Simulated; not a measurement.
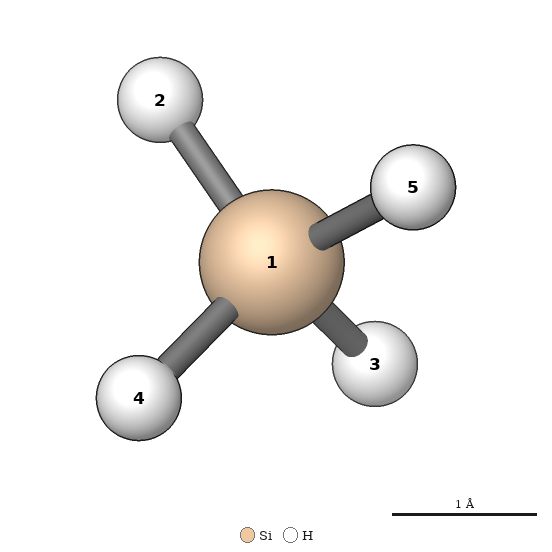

Orthographic view with a scale bar. The geometry was computed by an optimisation with PBE0-D4/def2-TZVP.

Give an XYZ file in the frame of the picture: x to the right, y up, z towards the viewer, origin at the mean of the atomic positions.

```xyz
5
SiH4
Si   0.00   0.00   0.00
H   -0.78   1.13  -0.57
H    0.72  -0.71  -1.09
H   -0.92  -0.94   0.68
H    0.98   0.52   0.98
```

Run time: the PBE0-D4/def2-TZVP relaxation behind this (5 atoms in its input) needed 0.71 s of wall time on 4 threads of AMD EPYC 7R13. The host was shared with other jobs. The program was a development build.
